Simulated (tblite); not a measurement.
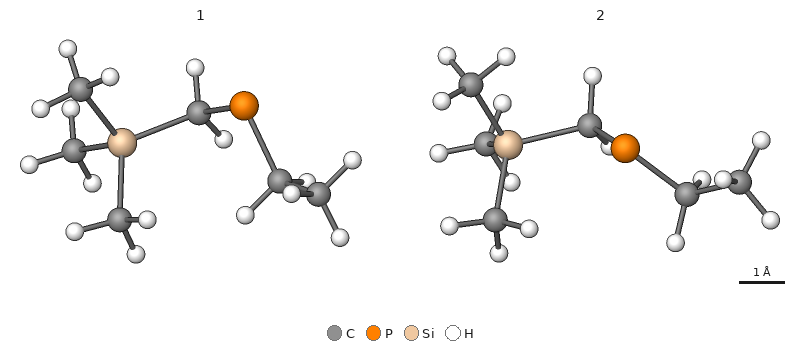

Two geometries of C6H16PSi (charge −1), drawn at one scale. One is the start of a relaxation, the other its converged end. The picture is a ball-and-stick view, seen at a tilt.

Method: GFN2-xTB geometry optimisation, gas phase (tblite 0.8.0). 

**Which of the two is the end point?**

Structure 1 is the relaxed one. Over 133 geometry steps the energy falls by 83.8 kJ/mol. The largest move after the best rigid fit is that of the P atom, 1.14 Å. Largest moves by element: P 1.14 Å, H 0.94 Å, C 0.59 Å, Si 0.34 Å. Some distances before and after: C–P 1.803 → 1.880 Å, C–P 1.822 → 1.888 Å, C–Si 1.856 → 1.915 Å, C–Si 1.876 → 1.931 Å. Among the angles between lasting bonds that change: C–P–C 105.2° → 95.2°, C–Si–C 104.3° → 112.2°, H–C–H 114.8° → 107.6°. Among other motions, groups turn about C–P by about 40°, C–Si by about 40°, C–P by about 35°. The run took 5 s on 1 thread of Intel(R) Xeon(R) Processor @ 2.50GHz, on a shared host.
